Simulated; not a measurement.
**MoTe2: the cell at several levels of theory**

Cell and atoms of a MoTe2 bilayer, stacking AA' are relaxed in turn with PBE-D3(BJ), r2SCAN+rVV10 and PBE-D4. This is a trial cell built on a prototype, not taken from a measured structure, and it needn't be the compound's ground state.

The runs shown are made with an electronic-structure code. PAW datasets, plane waves, zero pressure. The calculation is spin-unpolarised, and the structure need not be a phase that has been made.

### 1 The structure to begin with

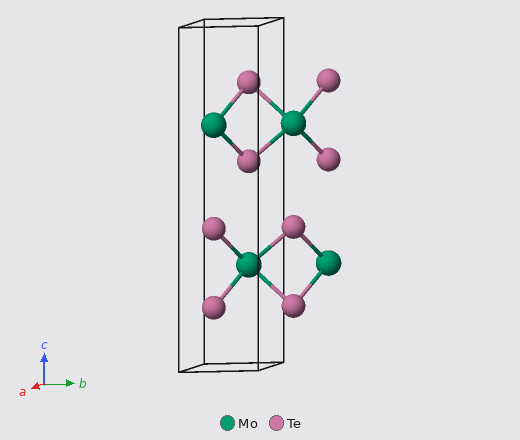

View slightly off an axis; molybdenum teal, tellurium pink. 1×2×1 cells are drawn. The vacuum above and below the sheet is cut short.

As a file:

```
Mo Te
1.0
     3.96065    0.00000    0.00000
    -1.98032    3.43002    0.00000
     0.00000    0.00000   28.00000
Mo Te
2 4
Direct
  0.33333 0.66667 0.37500
  0.66667 0.33333 0.62500
  0.66667 0.33333 0.44405
  0.66667 0.33333 0.30594
  0.33333 0.66667 0.69406
  0.33333 0.66667 0.55595
```
Periodic in the plane only; c spans the vacuum.

### 2 PBE-D3(BJ): cell and atoms

Contents of input.yaml:

```yaml
crystal:
  lattice:
    - [3.96064994, 0.0, 0.0]
    - [-1.98032497, 3.4300234635, 0.0]
    - [0.0, 0.0, 28.0]
  atoms:
    - { symbol: Mo, position: [0.3333333333, 0.6666666667, 0.37499837] }
    - { symbol: Te, position: [0.6666666667, 0.3333333333, 0.4440535714] }
    - { symbol: Te, position: [0.6666666667, 0.3333333333, 0.3059431686] }
    - { symbol: Mo, position: [0.6666666667, 0.3333333333, 0.62500163] }
    - { symbol: Te, position: [0.3333333333, 0.6666666667, 0.6940568314] }
    - { symbol: Te, position: [0.3333333333, 0.6666666667, 0.5559464286] }
  periodic: [true, true, false]
kpoints:
  mp_grid: { grid: [6, 6, 1] }
hamiltonian:
  xc: pbe
  dispersion: d3bj
scf:
  occupations: { method: fermi_dirac, width: 0.02 }
relax:
  f_tol: 0.005
  cell: {}
```

Started as:

```sh
$ dft run input.yaml --threads 4 --pin off --max-ram 5529MiB --backend cpu --events-out ev --progress --plain --runs-dir out
```

Standard output:

```text
Warning: crystal.periodic: the lattice vector that does not repeat stood 0.000° off the slab's normal, 28.000 Å along it as the deck builds it. The run solves the slab on a vector along the normal, 45.534 Å long, with every atom where it was (on the deck's vector they left 17.13 Å outside them, and the widest stretch free of ions among them is 3.13 Å). A fractional position that the run reports is one of the run's cell, which starts as this one, and not of the deck's: it goes into a deck with that cell's vectors. The slab on that cell runs as it stands in a deck that lists each atom with its symbol and moment, types crystal.periodic and leaves out crystal.checkpoint, crystal.saddle_side, crystal.structure_sha256, crystal.space_group, crystal.setting, crystal.reduce_to_primitive, crystal.supercell, crystal.defects and each atom's wyckoff. Where those keys changed the vectors of the plane, lay the indices of each lattice_plane and lattice_line anew on these rows. Along the normal they count this vector already. An outside_sphere can name other atoms there (type this run's as sites). In the order of the run's atom list the slab is: crystal.lattice: [[3.96064994, 0.0, 0.0], [-1.98032497, 3.4300234635, 0.0], [0.0, -0.0, 45.534365116800004]]; position: [0.3333333332999999, 0.6666666666999999, 0.23059406523109768]; position: [0.6666666667, 0.3333333332999999, 0.2730575021153118]; position: [0.6666666667, 0.3333333332999999, 0.18813062834688352]; position: [0.6666666667, 0.3333333332999999, 0.3843261149048791]; position: [0.3333333332999999, 0.6666666666999999, 0.4267895517890932]; position: [0.3333333332999999, 0.6666666666999999, 0.34186267802066495];
Warning: RAYON_NUM_THREADS=4 ignored (pool sized by the plan → 4); use --threads N
crystal.periodic: the lattice vector that does not repeat stood 0.000° off the slab's normal, 28.000 Å along it as the deck builds it. The run solves the slab on a vector along the normal, 45.534 Å long, with every atom where it was (on the deck's vector they left 17.13 Å outside them, and the widest stretch free of ions among them is 3.13 Å). A fractional position that the run reports is one of the run's cell, which starts as this one, and not of the deck's: it goes into a deck with that cell's vectors. The slab on that cell runs as it stands in a deck that lists each atom with its symbol and moment, types crystal.periodic and leaves out crystal.checkpoint, crystal.saddle_side, crystal.structure_sha256, crystal.space_group, crystal.setting, crystal.reduce_to_primitive, crystal.supercell, crystal.defects and each atom's wyckoff. Where those keys changed the vectors of the plane, lay the indices of each lattice_plane and lattice_line anew on these rows. Along the normal they count this vector already. An outside_sphere can name other atoms there (type this run's as sites). In the order of the run's atom list the slab is: crystal.lattice: [[3.96064994, 0.0, 0.0], [-1.98032497, 3.4300234635, 0.0], [0.0, -0.0, 45.534365116800004]]; position: [0.3333333332999999, 0.6666666666999999, 0.23059406523109768]; position: [0.6666666667, 0.3333333332999999, 0.2730575021153118]; position: [0.6666666667, 0.3333333332999999, 0.18813062834688352]; position: [0.6666666667, 0.3333333332999999, 0.3843261149048791]; position: [0.3333333332999999, 0.6666666666999999, 0.4267895517890932]; position: [0.3333333332999999, 0.6666666666999999, 0.34186267802066495];
Engine: dft, aarch64-unknown-linux-gnu
Pseudopotentials: kind: paw
Pseudopotential: Mo, paw, valence charge 14, recommended cutoff 420 eV (normal), Mo.paw
Pseudopotential: Te, paw, valence charge 16, recommended cutoff 420 eV (normal), Te.paw
Functional definition: PBE
  parameter kappa = 0.804
  parameter beta = 0.06672455060314922
  exchange = pbe_x(kappa = kappa, mu = beta*pi^2/3)
  correlation = pbe_c(beta = beta)
Crystal: 6 atoms, lattice volume = 618.590 Å³
Basis set: ecut = 420 eV, 12249 PW (Γ), exchange–correlation on 54×54×640 points (8 copies of the dense FFT grid, shifted against one another)
Bands: 56, of which v1, the nominal top of the filled ones, is band 46 counted from 1 (45 counted from 0)
Symmetry: 12 space group operations
Space group: P-3m1 (ITA 164), of the structure as read, at distance tolerance 8.5e-5 Å
k-points: 7 of 36
Non-local potential: Mo, projectors of the file, l = 0: 3, l = 1: 2, l = 2: 2, l = 3: 1
Non-local potential: Te, projectors of the file, l = 0: 2, l = 1: 2, l = 2: 2, l = 3: 2
PAW form: soft (Blöchl's): semilocal exchange-correlation on the pseudo side does not see the compensation charge
PAW one-centre angular grid: Mo, 590 points (default); XC on 64 Gauss nodes
PAW one-centre angular grid: Te, 590 points (default); XC on 64 Gauss nodes
Initial density: superposition of atomic densities (neutral atoms: chi_scale 0, normalization atom), corrected by the library's trained network
Initial wavefunctions: pseudopotential atomic-orbital guess
Functional: x = pbe(κ = 0.804, μ = 0.2195149727645171), c = pbe(β = 0.06672455060314922)
SCF iter   1: F=—  HF=-37833.207417 eV  |F-HF|=—  |Δ(HF+E_count)|=         —  Δρ=2.22e-3  dr2=5.70e-2  ethr=1.77e-3  ⟨swp⟩=15.4  Hψ=2280  notcnv=0
preconditioner: auto → Resta (q_TF=auto, 1.986 Å⁻¹)  ε∞=3.3  [insulator: Δε(μ)=0.346 eV  Ē_g=5.920 eV  σ=0.020 eV  W_gap=1.00  n_scr=94 (ndim 8)  ℏωp=9.0 eV  f_vac=0.678  D(μ)=0.00/eV (n_scr^D=0)  ε∞_Penn≈3.3  vacuum switching on, ρ_ref=2.5e-3 e/Å³]
SCF iter   2: F=—  HF=-37833.219735 eV  |F-HF|=—  |Δ(HF+E_count)|=   1.23e-2  Δρ=2.08e-3  dr2=1.10e-1  ethr=6.19e-5  ⟨swp⟩=4.1  Hψ=839  notcnv=0  defer=14
SCF iter   3: F=—  HF=-37833.213102 eV  |F-HF|=—  |Δ(HF+E_count)|=   6.63e-3  Δρ=9.91e-4  dr2=6.93e-3  ethr=6.19e-5  ⟨swp⟩=3.1  Hψ=559  notcnv=0  defer=14
SCF iter   4: F=—  HF=-37833.216833 eV  |F-HF|=—  |Δ(HF+E_count)|=   3.73e-3  Δρ=7.45e-4  dr2=1.78e-2  ethr=7.53e-6  ⟨swp⟩=3.0  Hψ=618  notcnv=0  defer=14  recentre
SCF iter   5: F=—  HF=-37833.215425 eV  |F-HF|=—  |Δ(HF+E_count)|=   1.41e-3  Δρ=2.91e-4  dr2=2.52e-4  ethr=7.53e-6  ⟨swp⟩=2.1  Hψ=524  notcnv=0  defer=14
SCF iter   6: F=—  HF=-37833.215796 eV  |F-HF|=—  |Δ(HF+E_count)|=   3.71e-4  Δρ=3.55e-5  dr2=2.44e-5  ethr=2.74e-7  ⟨swp⟩=3.0  Hψ=644  notcnv=0  defer=14
SCF iter   7: F=—  HF=-37833.215939 eV  |F-HF|=—  |Δ(HF+E_count)|=   1.43e-4  Δρ=1.76e-5  dr2=2.89e-6  ethr=2.65e-8  ⟨swp⟩=2.1  Hψ=539  notcnv=0  defer=14
SCF iter   8: F=—  HF=-37833.215940 eV  |F-HF|=—  |Δ(HF+E_count)|=   1.60e-6  Δρ=6.61e-6  dr2=2.19e-7  ethr=3.14e-9  ⟨swp⟩=3.0  Hψ=805  notcnv=0  defer=14
SCF iter   9: F=-37833.215940 eV  HF=-37833.215940 eV  |F-HF|=5.84e-9  |Δ(HF+E_count)|=   8.33e-8  Δρ=1.29e-6  dr2=1.78e-8  ethr=1.09e-10  ⟨swp⟩=7.0  Hψ=1532  notcnv=0
SCF 1 converged in 9 iterations: F = -37833.215940 eV  dr2 = 1.78e-8
relax step   1: F+E_penalty+E_count = -37833.21594039 eV  Δ(F+E_penalty+E_count) = +0.000e0 eV  max|allowed force component| = 2.361e0 eV/Å  Δτ_max = 0.0000 Å  P = -22.487 N/m  Ω = 618.590 Å³  fix = [c, alpha, beta]  reactions: c -0.000 N/m  (9 SCF iters, dr2 threshold 1.00e-7 eV, accepted)
Crystal: 6 atoms, lattice volume = 588.118 Å³
Basis set: ecut = 420 eV, 11601 PW (Γ), exchange–correlation on 54×54×640 points (8 copies of the dense FFT grid, shifted against one another)
Initial density: handed on by an earlier stage of this run
Initial wavefunctions: those handed on with the density
iter 1 solved again at ethr=5.08e-4 eV; its pass at ethr=3.10e-3 eV (dr2=4.67e-1 eV) is discarded
SCF iter   1: F=—  HF=-37835.261313 eV  |F-HF|=—  |Δ(HF+E_count)|=         —  Δρ=6.42e-3  dr2=4.72e-1  ethr=5.08e-4  ⟨swp⟩=2.6  Hψ=2390  notcnv=0
preconditioner: auto → LDOS  [insulator: Δε(μ)=0.402 eV  Ē_g=6.533 eV  σ=0.020 eV  W_gap=0.76  n_scr=94 (ndim 8)  ℏωp=9.2 eV  f_vac=0.686  D(μ)=2.15/eV (n_scr^D=10)  ε∞_Penn≈3.0  β→1.0]
SCF iter   2: F=—  HF=-37835.603586 eV  |F-HF|=—  |Δ(HF+E_count)|=   3.42e-1  Δρ=1.29e-2  dr2=3.51e0  ethr=5.08e-4  ⟨swp⟩=4.7  Hψ=817  notcnv=0  defer=2  recentre
preconditioner: auto → Resta (q_TF=auto, 2.003 Å⁻¹)  ε∞=2.9  [insulator: Δε(μ)=0.233 eV  Ē_g=6.695 eV  σ=0.020 eV  W_gap=0.99  n_scr=94 (ndim 8)  ℏωp=9.2 eV  f_vac=0.686  D(μ)=0.03/eV (n_scr^D=0)  ε∞_Penn≈2.9  vacuum switching on, ρ_ref=3.3e-3 e/Å³  β→0.5]
SCF iter   3: F=—  HF=-37835.212854 eV  |F-HF|=—  |Δ(HF+E_count)|=   3.91e-1  Δρ=2.62e-3  dr2=4.57e-2  ethr=5.08e-4  ⟨swp⟩=4.0  Hψ=796  notcnv=0  defer=14
SCF iter   4: F=—  HF=-37835.211871 eV  |F-HF|=—  |Δ(HF+E_count)|=   9.84e-4  Δρ=1.04e-3  dr2=4.53e-2  ethr=4.97e-5  ⟨swp⟩=4.0  Hψ=703  notcnv=0  defer=14
SCF iter   5: F=—  HF=-37835.208418 eV  |F-HF|=—  |Δ(HF+E_count)|=   3.45e-3  Δρ=3.11e-4  dr2=6.47e-4  ethr=4.93e-5  ⟨swp⟩=3.1  Hψ=540  notcnv=0  defer=14
SCF iter   6: F=—  HF=-37835.208354 eV  |F-HF|=—  |Δ(HF+E_count)|=   6.45e-5  Δρ=1.58e-4  dr2=4.14e-4  ethr=7.03e-7  ⟨swp⟩=3.6  Hψ=794  notcnv=0  defer=14
SCF iter   7: F=—  HF=-37835.208450 eV  |F-HF|=—  |Δ(HF+E_count)|=   9.63e-5  Δρ=4.58e-5  dr2=2.93e-5  ethr=4.50e-7  ⟨swp⟩=2.0  Hψ=415  notcnv=0  defer=14
SCF iter   8: F=—  HF=-37835.208454 eV  |F-HF|=—  |Δ(HF+E_count)|=   3.99e-6  Δρ=9.59e-6  dr2=9.51e-7  ethr=3.18e-8  ⟨swp⟩=2.9  Hψ=554  notcnv=0  defer=14
SCF iter   9: F=-37835.208454 eV  HF=-37835.208454 eV  |F-HF|=3.79e-8  |Δ(HF+E_count)|=   4.39e-7  Δρ=2.57e-6  dr2=5.06e-8  ethr=6.52e-10  ⟨swp⟩=6.9  Hψ=1635  notcnv=0
SCF 2 converged in 9 iterations: F = -37835.208454 eV  dr2 = 5.06e-8
relax step   2: F+E_penalty+E_count = -37835.20845430 eV  Δ(F+E_penalty+E_count) = -1.993e0 eV  max|allowed force component| = 4.843e-1 eV/Å  Δτ_max = 0.1987 Å  P = -16.894 N/m  Ω = 588.118 Å³  energy of the carried Pulay correction = +1.271e-3 eV  fix = [c, alpha, beta]  reactions: c -0.000 N/m  (9 SCF iters, dr2 threshold 6.00e-7 eV, accepted)
Crystal: 6 atoms, lattice volume = 530.924 Å³
Basis set: ecut = 420 eV, 10317 PW (Γ), exchange–correlation on 54×54×640 points (8 copies of the dense FFT grid, shifted against one another)
iter 1 solved again at ethr=2.20e-4 eV; its pass at ethr=3.10e-3 eV (dr2=2.03e-1 eV) is discarded
SCF iter   1: F=—  HF=-37835.896106 eV  |F-HF|=—  |Δ(HF+E_count)|=         —  Δρ=3.31e-3  dr2=2.03e-1  ethr=2.20e-4  ⟨swp⟩=5.6  Hψ=2803  notcnv=0  defer=1
preconditioner: auto → LDOS  [insulator: Δε(μ)=0.209 eV  Ē_g=7.102 eV  σ=0.020 eV  W_gap=0.99  n_scr=70 (ndim 8)  ℏωp=9.7 eV  f_vac=0.686  D(μ)=0.06/eV (n_scr^D=2)  ε∞_Penn≈2.9  β→1.0]
SCF iter   2: F=—  HF=-37836.362423 eV  |F-HF|=—  |Δ(HF+E_count)|=   4.66e-1  Δρ=1.25e-2  dr2=4.23e0  ethr=2.20e-4  ⟨swp⟩=6.3  Hψ=1179  notcnv=0  defer=6  recentre
preconditioner: auto → Resta (q_TF=auto, 2.037 Å⁻¹)  ε∞=2.8  [insulator: Δε(μ)=0.480 eV  Ē_g=7.160 eV  σ=0.020 eV  W_gap=1.00  n_scr=70 (ndim 8)  ℏωp=9.7 eV  f_vac=0.687  D(μ)=0.00/eV (n_scr^D=0)  ε∞_Penn≈2.8  vacuum switching on, ρ_ref=3.7e-3 e/Å³  β→0.5]
SCF iter   3: F=—  HF=-37835.870814 eV  |F-HF|=—  |Δ(HF+E_count)|=   4.92e-1  Δρ=1.52e-3  dr2=2.00e-2  ethr=2.20e-4  ⟨swp⟩=4.9  Hψ=977  notcnv=0  defer=20
SCF iter   4: F=—  HF=-37835.870152 eV  |F-HF|=—  |Δ(HF+E_count)|=   6.62e-4  Δρ=6.84e-4  dr2=8.28e-3  ethr=2.17e-5  ⟨swp⟩=3.3  Hψ=699  notcnv=0  defer=20
SCF iter   5: F=—  HF=-37835.869668 eV  |F-HF|=—  |Δ(HF+E_count)|=   4.84e-4  Δρ=2.36e-4  dr2=2.79e-4  ethr=9.00e-6  ⟨swp⟩=2.9  Hψ=549  notcnv=0  defer=20
SCF iter   6: F=—  HF=-37835.869763 eV  |F-HF|=—  |Δ(HF+E_count)|=   9.56e-5  Δρ=7.99e-5  dr2=4.69e-5  ethr=3.03e-7  ⟨swp⟩=3.7  Hψ=810  notcnv=0  defer=20
SCF iter   7: F=—  HF=-37835.869776 eV  |F-HF|=—  |Δ(HF+E_count)|=   1.30e-5  Δρ=2.61e-5  dr2=3.38e-6  ethr=5.10e-8  ⟨swp⟩=3.3  Hψ=654  notcnv=0  defer=20
SCF iter   8: F=-37835.869779 eV  HF=-37835.869779 eV  |F-HF|=1.65e-7  |Δ(HF+E_count)|=   3.11e-6  Δρ=4.73e-6  dr2=4.01e-7  ethr=6.52e-10  ⟨swp⟩=7.6  Hψ=1791  notcnv=0
SCF 3 converged in 8 iterations: F = -37835.869779 eV  dr2 = 4.01e-7
relax step   3: F+E_penalty+E_count = -37835.86977927 eV  Δ(F+E_penalty+E_count) = -6.613e-1 eV  max|allowed force component| = 5.999e-1 eV/Å  Δτ_max = 0.0419 Å  P = -7.221 N/m  Ω = 530.924 Å³  energy of the carried Pulay correction = +3.838e-3 eV  fix = [c, alpha, beta]  reactions: c -0.000 N/m  (8 SCF iters, dr2 threshold 6.00e-7 eV, accepted)
[... 14 lines left out ...]
relax step   4: F+E_penalty+E_count = -37836.21248834 eV  Δ(F+E_penalty+E_count) = -3.427e-1 eV  max|allowed force component| = 2.613e-1 eV/Å  Δτ_max = 0.1586 Å  P = +0.730 N/m  Ω = 477.111 Å³  energy of the carried Pulay correction = +6.500e-3 eV  fix = [c, alpha, beta]  reactions: c +0.000 N/m  (9 SCF iters, dr2 threshold 6.00e-7 eV, accepted)
[... 12 lines left out ...]
relax step   5: F+E_penalty+E_count = -37836.22334985 eV  Δ(F+E_penalty+E_count) = -1.086e-2 eV  max|allowed force component| = 3.708e-2 eV/Å  Δτ_max = 0.0472 Å  P = -0.038 N/m  Ω = 483.412 Å³  energy of the carried Pulay correction = +6.175e-3 eV  fix = [c, alpha, beta]  reactions: c -0.000 N/m  (7 SCF iters, dr2 threshold 6.00e-7 eV, accepted)
[... 13 lines left out ...]
relax step   6: F+E_penalty+E_count = -37836.22127789 eV  Δ(F+E_penalty+E_count) = +2.072e-3 eV  max|allowed force component| = 2.860e-2 eV/Å  Δτ_max = 0.0735 Å  P = -0.275 N/m  Ω = 485.136 Å³  energy of the carried Pulay correction = +6.087e-3 eV  fix = [c, alpha, beta]  (8 SCF iters, dr2 threshold 8.59e-8 eV, rejected (line search))
[... 15 lines left out ...]
relax step   7: F+E_penalty+E_count = -37836.22423275 eV  Δ(F+E_penalty+E_count) = -8.829e-4 eV  max|allowed force component| = 2.231e-3 eV/Å  Δτ_max = 0.0227 Å  P = +0.004 N/m  Ω = 483.250 Å³  energy of the carried Pulay correction = +6.183e-3 eV  fix = [c, alpha, beta]  reactions: c +0.000 N/m  (11 SCF iters, accepted)
Basis set: ecut = 420 eV, 9387 PW (Γ), exchange–correlation on 48×48×640 points (8 copies of the dense FFT grid, shifted against one another)
Initial wavefunctions: pseudopotential atomic-orbital guess (no wavefunctions were taken with the density)
iter 1 solved again at ethr=1.02e-6 eV; its pass at ethr=3.10e-3 eV (dr2=9.38e-4 eV) is discarded
SCF iter   1: F=—  HF=-37836.219363 eV  |F-HF|=—  |Δ(HF+E_count)|=         —  Δρ=1.29e-4  dr2=1.02e-5  ethr=1.02e-6  ⟨swp⟩=5.9  Hψ=4081  notcnv=0
preconditioner: auto → Resta (q_TF=auto, 2.069 Å⁻¹)  ε∞=2.9  [insulator: Δε(μ)=0.924 eV  Ē_g=7.347 eV  σ=0.020 eV  W_gap=1.00  n_scr=28 (ndim 8)  ℏωp=10.1 eV  f_vac=0.683  D(μ)=0.00/eV (n_scr^D=0)  ε∞_Penn≈2.9  vacuum switching on, ρ_ref=3.9e-3 e/Å³]
SCF iter   2: F=—  HF=-37836.219363 eV  |F-HF|=—  |Δ(HF+E_count)|=   1.68e-7  Δρ=6.41e-5  dr2=2.83e-6  ethr=1.11e-8  ⟨swp⟩=3.1  Hψ=799  notcnv=0
SCF iter   3: F=—  HF=-37836.219477 eV  |F-HF|=—  |Δ(HF+E_count)|=   1.14e-4  Δρ=2.25e-5  dr2=5.71e-6  ethr=3.08e-9  ⟨swp⟩=3.0  Hψ=827  notcnv=0
SCF iter   4: F=—  HF=-37836.219476 eV  |F-HF|=—  |Δ(HF+E_count)|=   5.17e-7  Δρ=9.16e-6  dr2=2.04e-7  ethr=3.08e-9  ⟨swp⟩=3.0  Hψ=594  notcnv=0
SCF iter   5: F=—  HF=-37836.219476 eV  |F-HF|=—  |Δ(HF+E_count)|=   9.09e-8  Δρ=1.61e-6  dr2=3.89e-9  ethr=2.21e-10  ⟨swp⟩=3.1  Hψ=632  notcnv=0
SCF iter   6: F=—  HF=-37836.219476 eV  |F-HF|=—  |Δ(HF+E_count)|=   1.30e-9  Δρ=3.44e-7  dr2=1.75e-9  ethr=4.23e-12  ⟨swp⟩=4.3  Hψ=938  notcnv=0
SCF iter   7: F=—  HF=-37836.219476 eV  |F-HF|=—  |Δ(HF+E_count)|=  7.28e-11  Δρ=1.86e-7  dr2=2.80e-9  ethr=1.91e-12  ⟨swp⟩=2.7  Hψ=538  notcnv=0
SCF iter   8: F=—  HF=-37836.219476 eV  |F-HF|=—  |Δ(HF+E_count)|=  1.67e-10  Δρ=6.14e-8  dr2=2.15e-10  ethr=1.91e-12  ⟨swp⟩=2.0  Hψ=499  notcnv=0
SCF iter   9: F=-37836.219476 eV  HF=-37836.219476 eV  |F-HF|=1.24e-10  |Δ(HF+E_count)|=  2.62e-10  Δρ=1.77e-8  dr2=1.00e-11  ethr=1.00e-12  ⟨swp⟩=8.6  Hψ=2341  notcnv=0
SCF 8 converged in 9 iterations: F = -37836.219476 eV  dr2 = 1.00e-11
relax step   8: F+E_penalty+E_count = -37836.21947643 eV  Δ(F+E_penalty+E_count) = +4.756e-3 eV  max|allowed force component| = 2.225e-3 eV/Å  Δτ_max = 0.0000 Å  P = -0.017 N/m  Ω = 483.250 Å³  fix = [c, alpha, beta]  reactions: c -0.000 N/m  stress off target by 1.66e-2 N/m on what of the cell is left free  SCF on the basis re-selected at this cell (its energy is not comparable with the rows above)  (9 SCF iters)
basis re-selected at this cell: Δ(F+E_penalty+E_count) = +4.756e-3 eV, ΔP = -0.021 N/m vs the last step (what re-selecting the basis moved, of the pressure what is left beyond the Pulay correction that the steps carried, after the strain that the cell walked since its last selection, with what the two solves' SCF thresholds leave and, on support functions, any second-order correction that the steps lacked; it is no measure of the basis error at this ecutwfc). The dense FFT grid was sized anew with the basis: this SCF ran on 24×24×320 points, the steps before it on 27×27×320, so part of this shift can come from that change (see relax.cell in the input reference). This SCF's stress stands 1.66e-2 N/m from its target on what of the cell is left free (relax.cell.stress_2d_tol is 5.00e-2 N/m) and its largest allowed force component is 2.22e-3 eV/Å (relax.f_tol is 5.00e-3 eV/Å): within both
SCF converged after 9 iterations
Free energy (F): -37836.219476 eV
Harris-Foulkes:  -37836.219476 eV  (|F-HF|=1.24e-10)
Internal energy: -37836.219476 eV  (E = F + TS)
E sigma→0 (E₀):  -37836.219476 eV
Fermi energy:    -4.224651 eV
--- Per-component energies (eV) ---
  E_band       = -2721.603990
  E_kinetic    = 1609.632532
  E_local      = -514181.689991  (includes V_loc(G=0)·N_el)
  E_nonlocal   = -952.652538
  E_hartree    = 256745.356672
  E_xc         = -865.973259
  E_vxc        = -877.180673  (∫ρ·V_xc dr)
  E_paw        = -25053.963538  (= ΣΔE_a)
  E_vpaw       = -1810.427190  (= ΣTr[D̂ρ^β])
  E_aug_tail   = -0.000603  (compensation charges beyond the density's cutoff)
  E_ewald      = 244865.917542
  E_disp       = -2.846293  (pairwise vdW)
  E_smearing   = -0.000000  (= −TS)
  E_closure    = -0.000000  (closes the sum)
  Σ components = -37836.219476   (vs F -37836.219476, Δ=0.00e0)
--- Forces (eV/Å), atoms counted from 1 ---
  atom   1  Mo     0.00000000     0.00000000     0.00222458
  atom   2  Te     0.00000000    -0.00000000     0.00184794
  atom   3  Te     0.00000000    -0.00000000     0.00059799
  atom   4  Mo     0.00000000    -0.00000000    -0.00222458
  atom   5  Te     0.00000000     0.00000000    -0.00059799
  atom   6  Te    -0.00000000     0.00000000    -0.00184794
  max |Σ_I F_I| component: 2.17e-19 eV/Å
--- 2D stress c σ (N/m, compression-positive) ---
       -0.016610      -0.000000      -0.000000
       -0.000000      -0.016610      -0.000000
       -0.000000      -0.000000      -0.000000
  P = ½ c Tr σ = -0.0166 N/m
--- Relaxed structure (7 steps of the walk, 6 accepted, 1 SCFs on fresh bases) ---
  F+E_penalty+E_count = -37836.21947643 eV   max|allowed force component| = 2.225e-3 eV/Å   (the final SCF, on the basis selected at the relaxed cell)
  cell:  # Å, volume = 483.2497 Å³
    - [3.5006673776813018, 0.0, -2.4620034774262346e-80]
    - [-1.7503336888406509, 3.0316668792714614, -6.698580636232701e-80]
    - [-2.830489110597015e-79, -1.0526706389178062e-78, 45.534365116800004]
  atoms:
    - { symbol: Mo, position: [0.33333333333333326, 0.6666666666666665, 0.23221797797119087] }
    - { symbol: Te, position: [0.6666666666666667, 0.3333333333333332, 0.27215183995340925] }
    - { symbol: Te, position: [0.6666666666666667, 0.3333333333333332, 0.19233194490499714] }
    - { symbol: Mo, position: [0.6666666666666667, 0.3333333333333332, 0.382702202164786] }
    - { symbol: Te, position: [0.33333333333333326, 0.6666666666666665, 0.4225882352309796] }
    - { symbol: Te, position: [0.33333333333333326, 0.6666666666666665, 0.3427683401825676] }
```

Wall time 32 s (4 threads of Arm Neoverse V1, shared host); peak memory 1.2 GiB.

The steps:

| step | energy change (meV/atom) | largest force (eV/Å) | area (Å²/atom) |
| --- | --- | --- | --- |
| 1 | 0.0 | 2.3611 | 2.264 |
| 2 | -332.1 | 0.4843 | 2.153 |
| 3 | -442.3 | 0.5999 | 1.943 |
| 4 | -499.4 | 0.2613 | 1.746 |
| 5 | -501.2 | 0.0371 | 1.769 |
| 6* | -500.9 | 0.0286 | 1.776 |
| 7 | -501.4 | 0.0022 | 1.769 |
| 8 | -500.6 | 0.0022 | 1.769 |

A star marks a trial step that the optimiser took back.

The table lists every geometry solved, with passes on a fresh basis, whose energies don't compare exactly with the rows above.

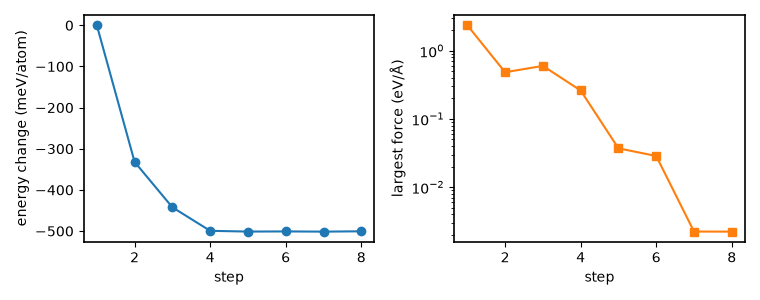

Energy (left) and largest force (right) by step.

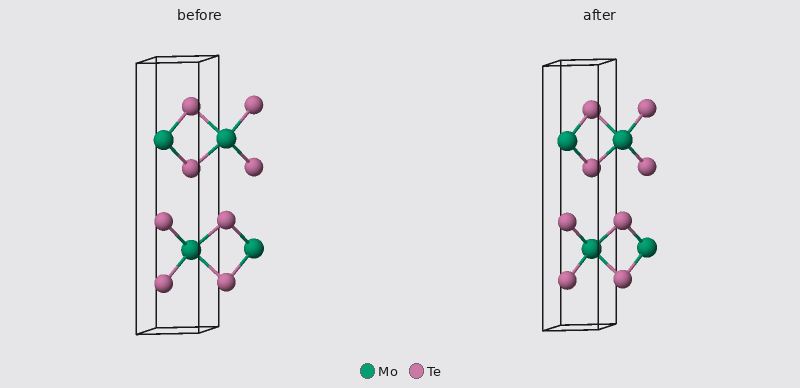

Before and after, at one scale.

```
                       before   after    change
                a (Å)   3.961   3.501  -11.61 %
       area (Å²/atom)   2.264   1.769  -21.88 %
shortest distance (Å)   2.995   2.717   -9.26 %
        thickness (Å)  10.867  10.485  -0.383 Å
```

(Continued in part 2 of 3.)
